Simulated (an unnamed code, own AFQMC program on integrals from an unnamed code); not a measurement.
# Ga2GeH (quartet): AFQMC on the coupled-cluster ladder at scale of all distances = 1.000, cc-pVDZ, part 2 of 2

unnamed code, Gaussian basis, and an in-house AFQMC program on its integrals; all values are calculated; cc-pVDZ, frozen cores.

## 10. Phaseless AFQMC, CISD trial on UHF

It reads the integrals that the CCSD(T) run on this determinant wrote.

Command:

```console
afqmc ham --method phaseless --trial cisd --walkers 60 --populations 1 --least-time 40 --time-step 0.005 --steps-per-block 50 --equilibration-blocks 28 --max-blocks 300 --target-error 0.0004 --factor-cut 1e-05 --start spin_pure --seed 3145 --release-times 0.24,0.51,0.99,1.62,2.4 --release-step 0.03 --release-every 4 --taylor-order 6
```

Output:

```text
orbitals 44  electrons 7 4  factors 366 of 1013
reference energy -5922.30063929 Eh
CCSD correlation -0.19733605 Eh in 16 cycles, weight of the determinant in the CISD state 0.8064
energy of the start -5922.495365 Eh
 block  time / (1/Eh)  mean weight  energy / Eh
     1     0.250  1.0003  -5922.492736
     2     0.500  1.0010  -5922.493441
     3     0.750  1.0020  -5922.495714
     4     1.000  1.0017  -5922.498386
     5     1.250  0.9976  -5922.498292
     6     1.500  1.0002  -5922.498803
     7     1.750  0.9999  -5922.499453
     8     2.000  0.9999  -5922.501800
     9     2.250  1.0011  -5922.503091
    10     2.500  1.0004  -5922.499335
    17     4.250  0.9995  -5922.501577
    25     6.250  0.9994  -5922.517249
    33     8.250  0.9994  -5922.506228
    41    10.250  0.9997  -5922.506879
    49    12.250  1.0004  -5922.509871
    57    14.250  1.0005  -5922.506229
    65    16.250  0.9996  -5922.506336
    73    18.250  1.0010  -5922.513530
    81    20.250  1.0005  -5922.510405
    89    22.250  1.0005  -5922.507732
    97    24.250  0.9991  -5922.508447
   105    26.250  0.9990  -5922.507545
   113    28.250  0.9987  -5922.500562
   121    30.250  1.0015  -5922.507339
   129    32.250  0.9998  -5922.509119
   137    34.250  0.9997  -5922.506402
   145    36.250  1.0006  -5922.505616
   153    38.250  1.0005  -5922.515495
   161    40.250  1.0001  -5922.514947
   169    42.250  0.9998  -5922.510947
   177    44.250  1.0000  -5922.510125
   185    46.250  1.0012  -5922.504211
   193    48.250  1.0024  -5922.508481
   201    50.250  1.0020  -5922.508823
   209    52.250  0.9995  -5922.503320
   217    54.250  1.0006  -5922.503063
   225    56.250  1.0006  -5922.501182
   233    58.250  0.9998  -5922.516459
   241    60.250  1.0006  -5922.509560
   249    62.250  0.9996  -5922.512992
   257    64.250  1.0003  -5922.509143
   265    66.250  1.0002  -5922.503418
   273    68.250  0.9993  -5922.512414
   281    70.250  0.9995  -5922.503743
   289    72.250  1.0015  -5922.511388
   297    74.250  0.9995  -5922.501915
   305    76.250  1.0016  -5922.509046
   313    78.250  1.0030  -5922.508785
   321    80.250  1.0012  -5922.502299
blocks merged  error / Eh  count
     1  0.000255  300
     2  0.000327  150
     4  0.000412  75
     8  0.000508  37
    16  0.000587  18
    32  0.000506  9
released: time / (1/Eh)  energy / Eh  error  mean overlap
  0.24  -5922.508083  0.000544  1.0007
  0.51  -5922.508463  0.000712  0.9964
  0.99  -5922.508750  0.000582  1.0078
  1.62  -5922.509037  0.000576  1.0219
  2.40  -5922.509402  0.000698  1.0234
energy -5922.508391 +/- 0.000587 Eh
```

Energy -161159.6634 ± 0.0160 eV. Caveats: constraint bias not in the error.

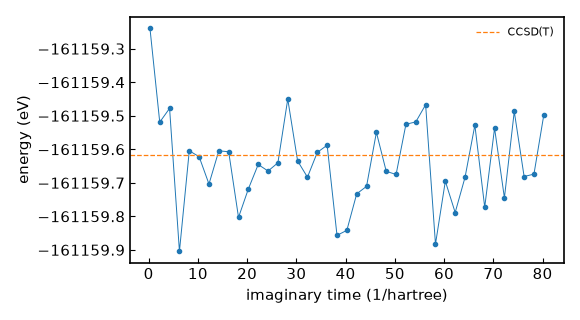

Block energies along the walk.

## 11. Phaseless AFQMC, single-determinant trial on UHF

It reads the integrals that the CCSD(T) run on this determinant wrote.

Command:

```console
afqmc ham --method phaseless --trial hf --walkers 120 --populations 1 --least-time 40 --time-step 0.005 --steps-per-block 20 --equilibration-blocks 112 --max-blocks 600 --target-error 0.0012000000000000001 --factor-cut 1e-05 --start spin_pure --seed 8026 --taylor-order 6
```

Output:

```text
orbitals 44  electrons 7 4  factors 366 of 1013
reference energy -5922.30063929 Eh
CCSD correlation -0.19733605 Eh in 16 cycles, weight of the determinant in the CISD state 0.8064
energy of the start -5922.301521 Eh
 block  time / (1/Eh)  mean weight  energy / Eh
     1     0.100  1.0011  -5922.325002
     2     0.200  1.0017  -5922.344208
     3     0.300  1.0004  -5922.360331
     4     0.400  1.0015  -5922.374222
     5     0.500  1.0009  -5922.389393
     6     0.600  0.9998  -5922.401868
     7     0.700  1.0011  -5922.412119
     8     0.800  1.0001  -5922.419570
     9     0.900  1.0014  -5922.429770
    10     1.000  1.0008  -5922.433348
    18     1.800  1.0000  -5922.470569
    35     3.500  0.9995  -5922.500504
    52     5.200  1.0006  -5922.497816
    69     6.900  0.9987  -5922.499428
    86     8.600  0.9995  -5922.500926
   103    10.300  0.9999  -5922.504704
   120    12.000  1.0011  -5922.486429
   137    13.700  1.0004  -5922.533937
   154    15.400  0.9996  -5922.523447
   171    17.100  1.0007  -5922.509373
   188    18.800  0.9997  -5922.503027
   205    20.500  0.9983  -5922.488554
   222    22.200  0.9994  -5922.506144
   239    23.900  0.9990  -5922.506792
   256    25.600  0.9991  -5922.506978
   273    27.300  1.0003  -5922.505632
   290    29.000  0.9988  -5922.503839
   307    30.700  0.9992  -5922.504239
   324    32.400  0.9999  -5922.502777
   341    34.100  0.9975  -5922.537130
   358    35.800  0.9994  -5922.469670
   375    37.500  1.0014  -5922.498429
   392    39.200  1.0001  -5922.512631
   409    40.900  1.0022  -5922.512363
   426    42.600  0.9998  -5922.482313
   443    44.300  1.0003  -5922.493122
   460    46.000  0.9994  -5922.493487
   477    47.700  0.9995  -5922.508209
   494    49.400  1.0002  -5922.507803
   511    51.100  1.0004  -5922.491829
   528    52.800  0.9998  -5922.499361
   545    54.500  1.0006  -5922.510240
   562    56.200  1.0005  -5922.492093
   579    57.900  1.0004  -5922.500930
   596    59.600  1.0012  -5922.508441
   613    61.300  1.0010  -5922.479983
   630    63.000  1.0018  -5922.512009
   647    64.700  1.0008  -5922.503139
   664    66.400  1.0002  -5922.510860
   681    68.100  0.9999  -5922.506076
   698    69.800  0.9986  -5922.516606
blocks merged  error / Eh  count
     1  0.000489  600
     2  0.000665  300
     4  0.000892  150
     8  0.001155  75
    16  0.001355  37
    32  0.001320  18
    64  0.001373  9
energy -5922.502223 +/- 0.001355 Eh
```

Energy -161159.4955 ± 0.0369 eV. Caveats: constraint bias not in the error.

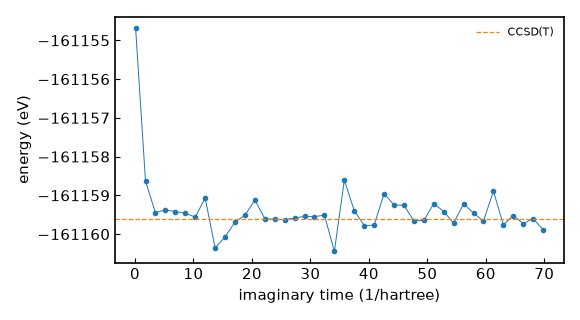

Block energies along the walk.

## 12. Free-projection AFQMC, CISD trial on UHF

It reads the integrals that the CCSD(T) run on this determinant wrote.

Command:

```console
afqmc ham --method free --trial cisd --walkers 60 --time-step 0.03 --max-blocks 80 --target-error 0.0004 --factor-cut 1e-05 --seed 6992 --times 0,0.21,0.42,0.81,1.2,1.8,2.4,3 --taylor-order 8
```

Output:

```text
orbitals 44  electrons 7 4  factors 366 of 1013
reference energy -5922.30063929 Eh
CCSD correlation -0.19733605 Eh in 16 cycles, weight of the determinant in the CISD state 0.8064
repeat  energy at the last time / Eh  error
    10  -5922.507741  0.001753
    20  -5922.508705  0.001178
    30  -5922.508366  0.000935
    40  -5922.508675  0.000746
    50  -5922.508416  0.000628
    60  -5922.508348  0.000627
    70  -5922.508378  0.000553
    80  -5922.508187  0.000493
time / (1/Eh)  energy / Eh  error  mean overlap
  0.00  -5922.497833  0.000175  1.2394
  0.21  -5922.500658  0.000188  1.2401
  0.42  -5922.502759  0.000219  1.2353
  0.81  -5922.505253  0.000229  1.2270
  1.20  -5922.506608  0.000252  1.2308
  1.80  -5922.507908  0.000292  1.2282
  2.40  -5922.508211  0.000351  1.2413
  3.00  -5922.508187  0.000493  1.2539
energy -5922.508187 +/- 0.000493 Eh
```

Energy -161159.6578 ± 0.0134 eV. Caveats: remainder of the start not in the error.

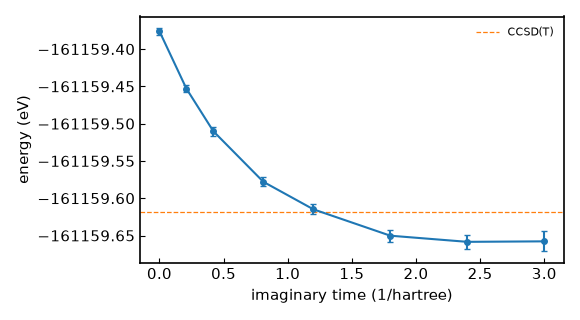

Energy against projection time, with error bars.

## 13. AFQMC on the ladder

On the UHF determinant, counted from CCSDT(Q) (a yardstick, not exact):

```tsv
level	energy (eV)	from CCSDT(Q) (kJ/mol)	statistical error (kJ/mol)
HF	-161154.0102	+549.0	
MP2	-161158.2148	+143.3	
CCSD	-161159.3799	+30.9	
CCSD(T)	-161159.6185	+7.9	
CCSDT(Q)	-161159.7002	0.0	
Phaseless AFQMC, CISD trial, step 0.005, 60 walkers	-161159.6634	+3.6	1.5
Phaseless AFQMC, single-determinant trial, step 0.005, 120 walkers	-161159.4955	+19.8	3.6
Free-projection AFQMC, CISD trial, step 0.03, 60 walkers	-161159.6578	+4.1	1.3
```

The functionals' totals stand on their own zeros and serve differences with other points: PBE -161261.911 eV; r2SCAN -161285.033 eV; PBE0 -161265.237 eV; B3LYP -161290.211 eV; wB97M-V -161277.147 eV; B2PLYP -161251.935 eV.

## 14. What came out

This closing draws on all 2 parts.

```
                                                      quantity               value
                                  CCSD(T) on UHF from CCSDT(Q)         +7.9 kJ/mol
              Phaseless AFQMC, CISD trial on UHF from CCSDT(Q)   +3.6 ± 1.5 kJ/mol
Phaseless AFQMC, single-determinant trial on UHF from CCSDT(Q)  +19.8 ± 3.6 kJ/mol
        Free-projection AFQMC, CISD trial on UHF from CCSDT(Q)   +4.1 ± 1.3 kJ/mol
```

On UHF the phaseless walk with the CISD trial lies +3.6 kJ/mol from CCSDT(Q), within three error bars. A single-determinant trial moves the result by +16.2 kJ/mol. Free projection has no constraint; at the last time it gives +4.1 ± 1.3 kJ/mol, and from a start that isn't spin pure other spins can mix in. Error bars are statistical and leave out the constraint, the time step and what remains of the start.
